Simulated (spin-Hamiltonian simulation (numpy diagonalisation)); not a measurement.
# Which parameter changed? EPR of Cu²⁺

Both are simulated powder spectra of Cu²⁺ in a compressed octahedron at 9.3 GHz, from spin Hamiltonians that differ in one respect. Spectrum 1 has spin S = 1/2; g⊥ = 2.2873 and g∥ = 2.0060; A(⁶³Cu) = −125, −109 and 251 MHz along x, y and z; four neighbouring K atoms with an isotropic coupling of 16.1 MHz and a dipolar one of 0.00330 MHz to ³⁹K.

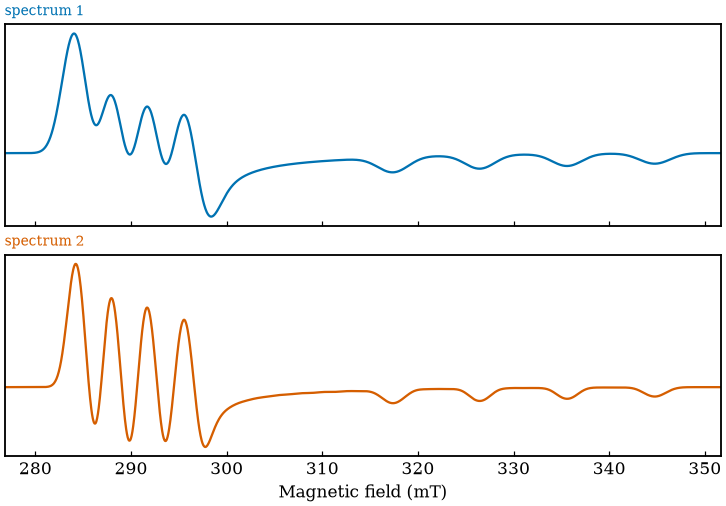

**What was changed for spectrum 2?**

The neighbouring atoms with a nuclear spin changed: four K (16.1 MHz to ³⁹K) in the first, one K (16.1 MHz to ³⁹K) in the second. In spectrum 1: the ³⁹K neighbours couple by only 0.52 mT a step, under the line width of 1.5 mT, so they broaden the lines without splitting them. In spectrum 2: the ³⁹K neighbour couples by only 0.52 mT a step, under the line width of 1.5 mT, so it broadens the lines without splitting them.
